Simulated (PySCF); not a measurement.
# CH₇NOSi₂: core binding energies at several levels of theory, part 2 of 4

PySCF 2.14.0. Atoms count from 0.

**5. X-ray photoelectron lines: PBE0, X2C**

Job settings and geometry (Å):

```
{"job": {"kind": "xps", "xc": "PBE0"}, "charge": 0, "multiplicity": 1}
C      2.345031     0.791461     0.401939
N      1.264666     0.571975    -0.210435
Si     0.496176    -0.989266    -0.410531
O     -1.067163    -0.844418     0.101809
Si    -2.312170     0.258949     0.056129
H      2.961249     0.008220     0.896316
H      2.749103     1.818618     0.481660
H      1.149578    -2.063513     0.398048
H      0.542680    -1.316422    -1.863344
H     -3.568614    -0.464006     0.401254
H     -2.081313     1.350112     1.047307
H     -2.439742     0.850766    -1.309653
```

Level: delta-SCF UKS PBE0, pcX-2 on the ionised atom, pcseg-1 elsewhere, spin-free X2C.

Standard output:

```text
ground state, core basis on atom 0 (C), 144 functions
  cycle   1  E = -751.94639044  |g| = 7.09e-01
  cycle   2  E = -751.73272602  |g| = 1.25e+00
  cycle   3  E = -752.04458889  |g| = 6.95e-02
  cycle   4  E = -752.04540594  |g| = 4.51e-02
  cycle   5  E = -752.04585374  |g| = 1.46e-02
  cycle   6  E = -752.04589824  |g| = 3.51e-03
  cycle   7  E = -752.04590207  |g| = 4.54e-04
  E(ground) = -752.04584130 Eh
hole in C 1s of atom 0
  cycle   1  E = -740.75775710  |g| = 1.50e+00
  cycle   2  E = -739.00850716  |g| = 2.01e+00
  cycle   3  E = -741.06999730  |g| = 6.57e-01
  cycle   4  E = -741.23782593  |g| = 4.16e-01
  cycle   5  E = -741.30819718  |g| = 1.30e-01
  cycle   6  E = -741.31525639  |g| = 2.60e-02
  cycle   7  E = -741.31554319  |g| = 1.79e-02
  cycle   8  E = -741.31571735  |g| = 4.76e-03
  cycle   9  E = -741.31577554  |g| = 3.00e-03
  cycle  10  E = -741.31581871  |g| = 1.48e-03
  cycle  11  E = -741.31582917  |g| = 5.57e-04
  cycle  12  E = -741.31582929  |g| = 1.72e-04
  E(ion) = -741.31589874 Eh   <S^2> = 0.7985   hole on atom = 1.000   binding energy = 291.977 eV
ground state, core basis on atom 1 (N), 144 functions
  cycle   1  E = -752.05790389  |g| = 7.54e-02
  cycle   2  E = -752.05749323  |g| = 5.13e-02
  cycle   3  E = -752.05758244  |g| = 4.75e-02
  cycle   4  E = -752.05806803  |g| = 1.33e-03
  cycle   5  E = -752.05806786  |g| = 3.14e-04
  E(ground) = -752.05805713 Eh
hole in N 1s of atom 1
  cycle   1  E = -736.49827531  |g| = 1.87e+00
  cycle   2  E = -734.48622929  |g| = 2.27e+00
  cycle   3  E = -736.95683282  |g| = 6.36e-01
  cycle   4  E = -737.17026836  |g| = 3.02e-01
  cycle   5  E = -737.20010033  |g| = 1.34e-01
  cycle   6  E = -737.20662413  |g| = 4.58e-02
  cycle   7  E = -737.20740482  |g| = 9.23e-03
  cycle   8  E = -737.20746394  |g| = 2.52e-03
  cycle   9  E = -737.20747723  |g| = 1.37e-03
  cycle  10  E = -737.20748551  |g| = 5.93e-04
  cycle  11  E = -737.20748554  |g| = 9.41e-05
  E(ion) = -737.20765699 Eh   <S^2> = 0.7738   hole on atom = 1.000   binding energy = 404.100 eV
ground state, core basis on atom 2 (Si), 155 functions
  cycle   1  E = -752.12092950  |g| = 2.13e-01
  cycle   2  E = -752.12087414  |g| = 5.36e-02
  cycle   3  E = -752.12054745  |g| = 6.23e-02
  cycle   4  E = -752.12132201  |g| = 1.54e-02
  cycle   5  E = -752.12136954  |g| = 1.80e-03
  cycle   6  E = -752.12137269  |g| = 2.45e-04
  E(ground) = -752.12144047 Eh
hole in Si 1s of atom 2
  cycle   1  E = -683.23521605  |g| = 4.38e+00
  cycle   2  E = -683.59088568  |g| = 1.93e+00
  cycle   3  E = -684.08973178  |g| = 6.52e-01
  cycle   4  E = -684.27364319  |g| = 2.61e-01
  cycle   5  E = -684.30042218  |g| = 1.02e-01
  cycle   6  E = -684.30443983  |g| = 2.46e-02
  cycle   7  E = -684.30470530  |g| = 6.74e-03
  cycle   8  E = -684.30472439  |g| = 3.28e-03
  cycle   9  E = -684.30472865  |g| = 3.83e-04
  E(ion) = -684.30482526 Eh   <S^2> = 0.7518   hole on atom = 1.000   binding energy = 1845.384 eV
hole in Si 2p of atom 2
  cycle   1  E = -747.85120053  |g| = 1.23e+00
  cycle   2  E = -747.85670840  |g| = 9.70e-01
  cycle   3  E = -748.14469677  |g| = 2.47e-01
  cycle   4  E = -748.17250755  |g| = 8.36e-02
  cycle   5  E = -748.17468795  |g| = 4.14e-02
  cycle   6  E = -748.17537369  |g| = 9.99e-03
  cycle   7  E = -748.17542227  |g| = 2.12e-03
  cycle   8  E = -748.17542445  |g| = 1.12e-03
  cycle   9  E = -748.17542438  |g| = 2.29e-04
  E(ion) = -748.17552404 Eh   <S^2> = 0.7527   hole on atom = 1.003   binding energy = 107.374 eV
  2p3/2 = 107.196 eV   2p1/2 = 107.814 eV
ground state, core basis on atom 3 (O), 144 functions
  cycle   1  E = -752.07777489  |g| = 9.38e-02
  cycle   2  E = -752.07751490  |g| = 5.31e-02
  cycle   3  E = -752.07762265  |g| = 4.87e-02
  cycle   4  E = -752.07802796  |g| = 2.55e-03
  cycle   5  E = -752.07802882  |g| = 8.26e-04
  cycle   6  E = -752.07802806  |g| = 1.86e-04
  E(ground) = -752.07821126 Eh
hole in O 1s of atom 3
  cycle   1  E = -731.50665780  |g| = 2.24e+00
  cycle   2  E = -731.28992041  |g| = 2.05e+00
  cycle   3  E = -732.31675737  |g| = 2.78e-01
  cycle   4  E = -732.33780574  |g| = 7.25e-02
  cycle   5  E = -732.34003707  |g| = 2.95e-02
  cycle   6  E = -732.34040611  |g| = 1.07e-02
  cycle   7  E = -732.34045668  |g| = 2.13e-03
  cycle   8  E = -732.34045852  |g| = 3.87e-04
  E(ion) = -732.34067185 Eh   <S^2> = 0.7578   hole on atom = 1.000   binding energy = 537.086 eV
ground state, core basis on atom 4 (Si), 155 functions
  cycle   1  E = -752.11492812  |g| = 2.22e-01
  cycle   2  E = -752.11344292  |g| = 1.23e-01
  cycle   3  E = -752.11403796  |g| = 1.05e-01
  cycle   4  E = -752.11607107  |g| = 8.02e-03
  cycle   5  E = -752.11608052  |g| = 1.74e-03
  cycle   6  E = -752.11608135  |g| = 4.70e-04
  E(ground) = -752.11602175 Eh
hole in Si 1s of atom 4
  cycle   1  E = -683.24024338  |g| = 4.38e+00
  cycle   2  E = -682.38958217  |g| = 2.21e+00
  cycle   3  E = -680.49092410  |g| = 1.98e+00
  cycle   4  E = -684.21364944  |g| = 4.25e-01
  cycle   5  E = -684.27671776  |g| = 2.56e-01
  cycle   6  E = -684.30145156  |g| = 1.05e-01
  cycle   7  E = -684.30604195  |g| = 1.63e-02
  cycle   8  E = -684.30616405  |g| = 7.18e-03
  cycle   9  E = -684.30618189  |g| = 3.19e-03
  cycle  10  E = -684.30618733  |g| = 7.37e-04
  cycle  11  E = -684.30618745  |g| = 1.34e-04
  E(ion) = -684.30615875 Eh   <S^2> = 0.7518   hole on atom = 1.000   binding energy = 1845.200 eV
hole in Si 2p of atom 4
  cycle   1  E = -747.85303773  |g| = 1.22e+00
  cycle   2  E = -747.43295379  |g| = 1.19e+00
  cycle   3  E = -748.05699856  |g| = 4.57e-01
  cycle   4  E = -748.15705193  |g| = 1.60e-01
  cycle   5  E = -748.16624235  |g| = 9.97e-02
  cycle   6  E = -748.17060495  |g| = 1.78e-02
  cycle   7  E = -748.17076477  |g| = 4.73e-03
  cycle   8  E = -748.17077913  |g| = 1.48e-03
  cycle   9  E = -748.17077919  |g| = 9.75e-04
  cycle  10  E = -748.17078113  |g| = 3.34e-04
  E(ion) = -748.17074730 Eh   <S^2> = 0.7522   hole on atom = 1.002   binding energy = 107.356 eV
  2p3/2 = 107.111 eV   2p1/2 = 107.729 eV
```

Wall time 70 s (1 thread of Arm Neoverse N1, shared host); peak memory 0.57 GiB.

The holes in one table. −ε is the ground-state orbital energy:

| hole | stands for | environment | ΔSCF (eV; 2p as the shell's mean) | −ε (eV) | ⟨S²⟩ |
| --- | --- | --- | --- | --- | --- |
| C1s on C0 | C0 | C=N carbon | 291.98 | 280.2 | 0.798 |
| N1s on N1 | N1 | imine nitrogen | 404.10 | 391.5 | 0.774 |
| Si1s on Si2 | Si2 | silicon bonded to N, O, 2 H | 1845.38 | 1807.4 | 0.752 |
| Si2p on Si2 | Si2 | silicon bonded to N, O, 2 H | 107.40 | 100.2 | 0.753 |
| O1s on O3 | O3 | oxygen bonded to 2 Si | 537.09 | 523.0 | 0.758 |
| Si1s on Si4 | Si4 | silicon bonded to O, 3 H | 1845.20 | 1807.2 | 0.752 |
| Si2p on Si4 | Si4 | silicon bonded to O, 3 H | 107.32 | 100.0 | 0.752 |

With the spin-orbit splitting: Si2 2p3/2 107.20, 2p1/2 107.81 eV; Si4 2p3/2 107.11, 2p1/2 107.73 eV. The table gives each 2p level as the mean over the whole 2p shell (two parts 2p3/2, one part 2p1/2), which differs a little from the single hole in the log.

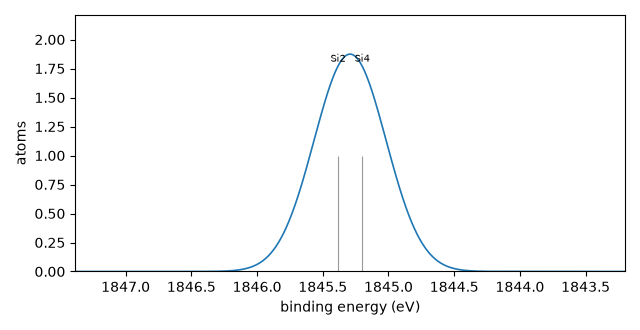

The Si1s photoelectron lines, weighted by the number of atoms. Lines are broadened to a width of 0.60 eV (Gaussian).

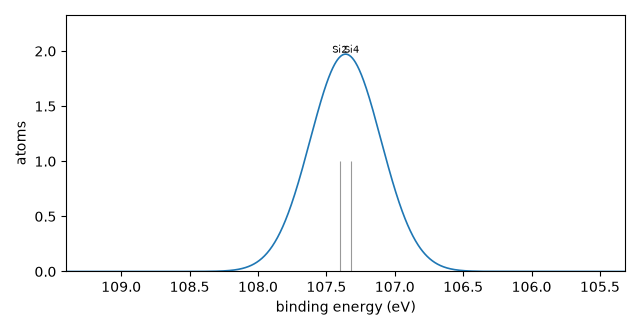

The Si2p photoelectron lines, weighted by the number of atoms. Lines are broadened to a width of 0.60 eV (Gaussian).

**6. Core holes by ΔSCF: PBE, X2C**

Same as in step 5 but for these lines:

```diff
@@ -1,2 +1,2 @@
-{"job": {"kind": "xps", "xc": "PBE0"}, "charge": 0, "multiplicity": 1}
+{"job": {"kind": "xps", "xc": "PBE"}, "charge": 0, "multiplicity": 1}
 C      2.345031     0.791461     0.401939
```

Method: delta-SCF UKS PBE, pcX-2 on the ionised atom, pcseg-1 elsewhere, spin-free X2C.

Standard output:

```text
ground state, core basis on atom 0 (C), 144 functions
  cycle   1  E = -751.84955720  |g| = 8.29e-01
  cycle   2  E = -751.10292988  |g| = 2.03e+00
  cycle   3  E = -751.97709002  |g| = 1.86e-01
  cycle   4  E = -751.98356178  |g| = 1.15e-01
  cycle   5  E = -751.98651254  |g| = 5.02e-02
  cycle   6  E = -751.98704483  |g| = 1.51e-02
  cycle   7  E = -751.98709833  |g| = 1.99e-03
  cycle   8  E = -751.98710032  |g| = 3.49e-04
  E(ground) = -751.98700116 Eh
hole in C 1s of atom 0
  cycle   1  E = -740.71523335  |g| = 1.51e+00
  cycle   2  E = -737.12708406  |g| = 2.61e+00
  cycle   3  E = -740.76836469  |g| = 9.22e-01
  cycle   4  E = -741.03123036  |g| = 7.60e-01
  cycle   5  E = -741.24643339  |g| = 2.55e-01
  cycle   6  E = -741.27513997  |g| = 5.82e-02
  cycle   7  E = -741.27642953  |g| = 3.82e-02
  cycle   8  E = -741.27704356  |g| = 7.15e-03
  cycle   9  E = -741.27708050  |g| = 2.51e-03
  cycle  10  E = -741.27708462  |g| = 9.93e-04
  cycle  11  E = -741.27708605  |g| = 2.74e-04
  E(ion) = -741.27714710 Eh   <S^2> = 0.7925   hole on atom = 1.000   binding energy = 291.430 eV
ground state, core basis on atom 1 (N), 144 functions
  cycle   1  E = -751.99846098  |g| = 9.45e-02
  cycle   2  E = -751.99657158  |g| = 9.77e-02
  cycle   3  E = -751.99685989  |g| = 9.11e-02
  cycle   4  E = -751.99872082  |g| = 3.47e-03
  cycle   5  E = -751.99872463  |g| = 8.62e-04
  cycle   6  E = -751.99872451  |g| = 2.74e-04
  E(ground) = -751.99869480 Eh
hole in N 1s of atom 1
  cycle   1  E = -736.45009081  |g| = 1.88e+00
  cycle   2  E = -733.77596447  |g| = 2.65e+00
  cycle   3  E = -736.81249540  |g| = 7.52e-01
  cycle   4  E = -736.97491117  |g| = 6.55e-01
  cycle   5  E = -737.13620250  |g| = 2.31e-01
  cycle   6  E = -737.15512110  |g| = 9.89e-02
  cycle   7  E = -737.15871034  |g| = 3.59e-02
  cycle   8  E = -737.15935246  |g| = 3.43e-03
  cycle   9  E = -737.15936345  |g| = 1.04e-03
  cycle  10  E = -737.15936467  |g| = 5.06e-04
  cycle  11  E = -737.15936448  |g| = 2.20e-04
  E(ion) = -737.15958951 Eh   <S^2> = 0.7668   hole on atom = 1.000   binding energy = 403.793 eV
ground state, core basis on atom 2 (Si), 155 functions
  cycle   1  E = -752.06203438  |g| = 2.72e-01
  cycle   2  E = -752.06157639  |g| = 7.84e-02
  cycle   3  E = -752.05964795  |g| = 1.17e-01
  cycle   4  E = -752.06222559  |g| = 4.12e-02
  cycle   5  E = -752.06260451  |g| = 6.41e-03
  cycle   6  E = -752.06261672  |g| = 1.44e-03
  cycle   7  E = -752.06261609  |g| = 4.91e-04
  E(ground) = -752.06268875 Eh
hole in Si 1s of atom 2
  cycle   1  E = -683.21037207  |g| = 4.42e+00
  cycle   2  E = -682.02275099  |g| = 2.75e+00
  cycle   3  E = -683.12421715  |g| = 1.33e+00
  cycle   4  E = -684.13466459  |g| = 5.34e-01
  cycle   5  E = -684.15200864  |g| = 5.52e-01
  cycle   6  E = -684.28550189  |g| = 9.75e-02
  cycle   7  E = -684.28958564  |g| = 4.65e-02
  cycle   8  E = -684.29040368  |g| = 2.52e-02
  cycle   9  E = -684.29065547  |g| = 4.86e-03
  cycle  10  E = -684.29066846  |g| = 6.26e-04
  cycle  11  E = -684.29066857  |g| = 1.67e-04
  E(ion) = -684.29077987 Eh   <S^2> = 0.7514   hole on atom = 1.000   binding energy = 1844.168 eV
hole in Si 2p of atom 2
  cycle   1  E = -747.80214534  |g| = 1.24e+00
  cycle   2  E = -747.28802358  |g| = 1.45e+00
  cycle   3  E = -748.02627835  |g| = 4.22e-01
  cycle   4  E = -748.11584286  |g| = 1.78e-01
  cycle   5  E = -748.12527244  |g| = 1.11e-01
  cycle   6  E = -748.12982657  |g| = 4.27e-02
  cycle   7  E = -748.13073269  |g| = 8.02e-03
  cycle   8  E = -748.13075456  |g| = 3.33e-03
  cycle   9  E = -748.13076203  |g| = 5.71e-04
  cycle  10  E = -748.13075997  |g| = 9.25e-05
  E(ion) = -748.13087476 Eh   <S^2> = 0.7517   hole on atom = 1.002   binding energy = 106.990 eV
  2p3/2 = 106.816 eV   2p1/2 = 107.442 eV
ground state, core basis on atom 3 (O), 144 functions
  cycle   1  E = -752.01767066  |g| = 1.19e-01
  cycle   2  E = -752.01630836  |g| = 9.76e-02
  cycle   3  E = -752.01663954  |g| = 9.14e-02
  cycle   4  E = -752.01810389  |g| = 7.44e-03
  cycle   5  E = -752.01812139  |g| = 1.45e-03
  cycle   6  E = -752.01812240  |g| = 8.31e-04
  cycle   7  E = -752.01812197  |g| = 2.71e-04
  E(ground) = -752.01834143 Eh
hole in O 1s of atom 3
  cycle   1  E = -731.45364623  |g| = 2.26e+00
  cycle   2  E = -730.46499567  |g| = 2.53e+00
  cycle   3  E = -732.17754621  |g| = 5.12e-01
  cycle   4  E = -732.19969036  |g| = 4.19e-01
  cycle   5  E = -732.27788096  |g| = 1.61e-01
  cycle   6  E = -732.28732412  |g| = 6.77e-02
  cycle   7  E = -732.28967306  |g| = 9.05e-03
  cycle   8  E = -732.28971797  |g| = 1.67e-03
  cycle   9  E = -732.28971800  |g| = 2.83e-04
  E(ion) = -732.28996166 Eh   <S^2> = 0.7563   hole on atom = 1.000   binding energy = 536.837 eV
ground state, core basis on atom 4 (Si), 155 functions
  cycle   1  E = -752.05635378  |g| = 2.80e-01
  cycle   2  E = -752.05218055  |g| = 1.78e-01
  cycle   3  E = -752.04970536  |g| = 2.06e-01
  cycle   4  E = -752.05766157  |g| = 2.08e-02
  cycle   5  E = -752.05773058  |g| = 6.61e-03
  cycle   6  E = -752.05773986  |g| = 2.33e-03
  cycle   7  E = -752.05774050  |g| = 4.79e-04
  E(ground) = -752.05764324 Eh
hole in Si 1s of atom 4
  cycle   1  E = -683.21463915  |g| = 4.41e+00
  cycle   2  E = -681.69486572  |g| = 2.63e+00
  cycle   3  E = -678.63998464  |g| = 2.67e+00
  cycle   4  E = -684.07500787  |g| = 6.68e-01
  cycle   5  E = -684.10276739  |g| = 6.76e-01
  cycle   6  E = -684.27154241  |g| = 1.91e-01
  cycle   7  E = -684.28869251  |g| = 6.74e-02
  cycle   8  E = -684.29017765  |g| = 3.94e-02
  cycle   9  E = -684.29085006  |g| = 9.94e-03
  cycle  10  E = -684.29090641  |g| = 1.64e-03
  cycle  11  E = -684.29090959  |g| = 2.99e-04
  E(ion) = -684.29084047 Eh   <S^2> = 0.7514   hole on atom = 1.000   binding energy = 1844.029 eV
hole in Si 2p of atom 4
  cycle   1  E = -747.80285807  |g| = 1.23e+00
  cycle   2  E = -746.20484415  |g| = 1.64e+00
  cycle   3  E = -747.49107008  |g| = 1.05e+00
  cycle   4  E = -748.07337197  |g| = 2.73e-01
  cycle   5  E = -748.09364868  |g| = 2.77e-01
  cycle   6  E = -748.12277357  |g| = 5.80e-02
  cycle   7  E = -748.12358936  |g| = 4.59e-02
  cycle   8  E = -748.12435984  |g| = 1.99e-02
  cycle   9  E = -748.12456576  |g| = 2.70e-03
  cycle  10  E = -748.12457030  |g| = 4.98e-04
  E(ion) = -748.12449309 Eh   <S^2> = 0.7515   hole on atom = 1.002   binding energy = 107.026 eV
  2p3/2 = 106.769 eV   2p1/2 = 107.395 eV
```

It took 35 s on 1 thread of Arm Neoverse N1, shared host; peak memory 0.51 GiB.

The holes in one table. −ε is the ground-state orbital energy:

| hole | stands for | environment | ΔSCF (eV; 2p as the shell's mean) | −ε (eV) | ⟨S²⟩ |
| --- | --- | --- | --- | --- | --- |
| C1s on C0 | C0 | C=N carbon | 291.43 | 270.8 | 0.793 |
| N1s on N1 | N1 | imine nitrogen | 403.79 | 380.7 | 0.767 |
| Si1s on Si2 | Si2 | silicon bonded to N, O, 2 H | 1844.17 | 1784.2 | 0.751 |
| Si2p on Si2 | Si2 | silicon bonded to N, O, 2 H | 107.02 | 94.7 | 0.752 |
| O1s on O3 | O3 | oxygen bonded to 2 Si | 536.84 | 510.6 | 0.756 |
| Si1s on Si4 | Si4 | silicon bonded to O, 3 H | 1844.03 | 1784.0 | 0.751 |
| Si2p on Si4 | Si4 | silicon bonded to O, 3 H | 106.98 | 94.5 | 0.752 |

With the spin-orbit splitting: Si2 2p3/2 106.82, 2p1/2 107.44 eV; Si4 2p3/2 106.77, 2p1/2 107.39 eV. The table gives each 2p level as the mean over the whole 2p shell (two parts 2p3/2, one part 2p1/2), which differs a little from the single hole in the log.

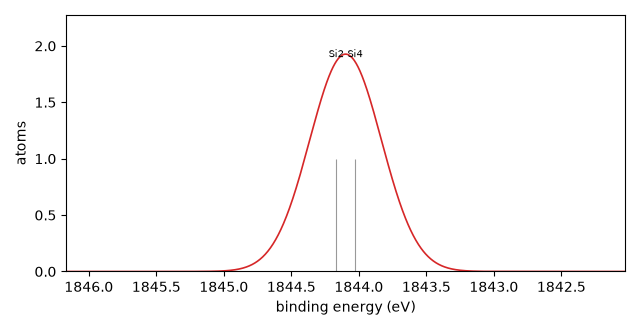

The Si1s photoelectron lines, weighted by the number of atoms. Lines are broadened to a width of 0.60 eV (Gaussian).

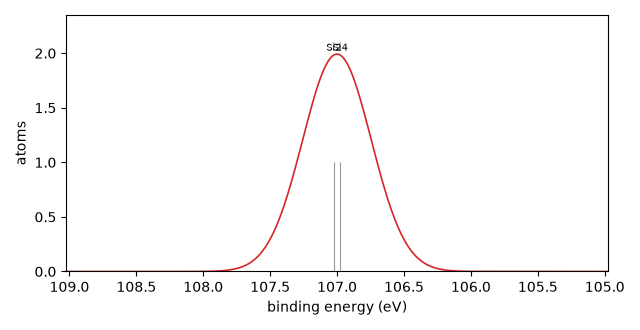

The Si2p photoelectron lines, weighted by the number of atoms. Lines are broadened to a width of 0.60 eV (Gaussian).

(Continued in part 3 of 4.)
